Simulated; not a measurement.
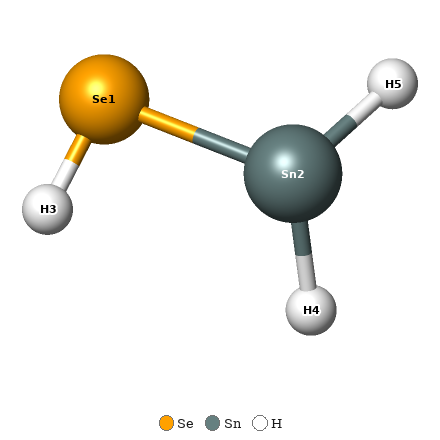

The system is H₃SeSn, SMILES [SeH][SnH2], spin multiplicity 2; the picture shows the reference structure. Coordinates scanned: (1) umbrella angle at Sn2 (between each of its bonds and their common axis; 90 is planar); (2) change of the bonds Sn2–Se1, Sn2–H4, Sn2–H5, all alike. Nothing is relaxed (all other coordinates rigid). Grid: 11 × 11 points. Points are written as (first, second). All energies are given in kJ/mol relative to the relaxed molecule at the same level. Energies and slopes of some neighbouring points disagree (a jump in structure or state, or too coarse a mesh). The calculation used UKS PBE-D4/def2-TZVP.

Its coordinates:

```yaml
atoms:
  - { symbol: Se, position_ang: [1.0308, -0.9546, 1.0797] }
  - { symbol: Sn, position_ang: [0.0644, 0.4550, -0.8452] }
  - { symbol: H, position_ang: [0.0310, -2.0249, 0.8528] }
  - { symbol: H, position_ang: [-1.6751, 0.3841, -0.6847] }
  - { symbol: H, position_ang: [0.5988, 2.0667, -0.4439] }
```

Range: umbrella angle at Sn2 (between each of its bonds and their common axis; 90 is planar) from 55.2 to 124.8°; change of the bonds Sn2–Se1, Sn2–H4, Sn2–H5, all alike from −0.222 to 0.344 Å.

Q: What landscape does the calculation give?

A: The lowest grid point is at (110.9°, 0.004 Å), 0.7 kJ/mol from the relaxed molecule at the same level. Some other grid points that lie below all their computed neighbours, which need not make them true minima: (69.1°, 0.004 Å) (1.3 kJ/mol higher). The highest grid point, (90.0°, 0.344 Å), lies 165 kJ/mol above the lowest.

```csv
"second ↓, first →",55.2,62.2,69.1,76.1,83.0,90.0,97.0,103.9,110.9,117.8,124.8
0.344,112,104,106,120,144,166,144,119,106,104,112
0.287,89,79,81,95,122,151,122,94,80,79,88
0.231,68,57,57,72,101,139,101,72,57,56,67
0.174,50,37,36,51,82,124,82,51,35,35,49
0.117,36,20,19,34,65,99,65,33,18,19,35
0.061,28,10,7,22,52,79,51,21,6,8,26
0.004,27,6,2,15,44,65,43,15,1,5,25
−0.053,36,12,6,18,43,61,43,17,5,10,34
−0.109,57,30,22,32,54,68,53,30,20,28,55
−0.166,94,64,53,60,78,90,78,59,51,61,91
−0.222,150,116,102,106,121,130,120,105,100,113,147
```

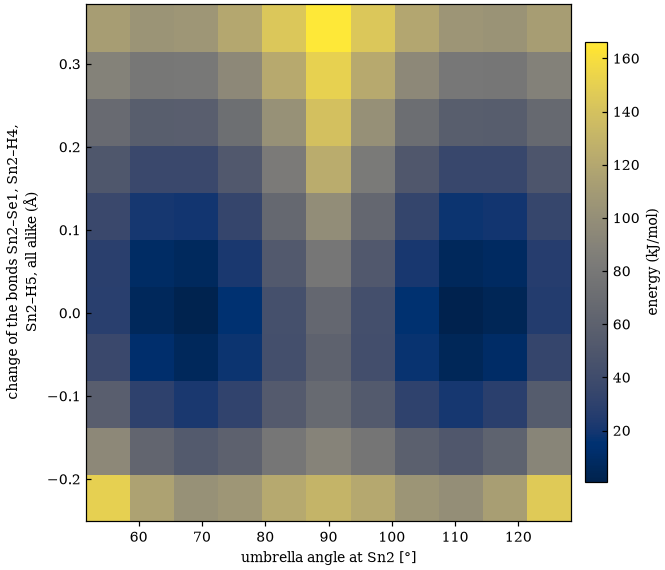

In the figure: one coloured cell a grid point.

Each point was launched as `dft run input.yaml --threads 1 --pin off --max-ram 2560MiB --backend cpu --events-out ev --progress --plain --runs-dir out`. The whole map (121 points run) took 10 min on 1 thread of Arm Neoverse V2, on a shared host.
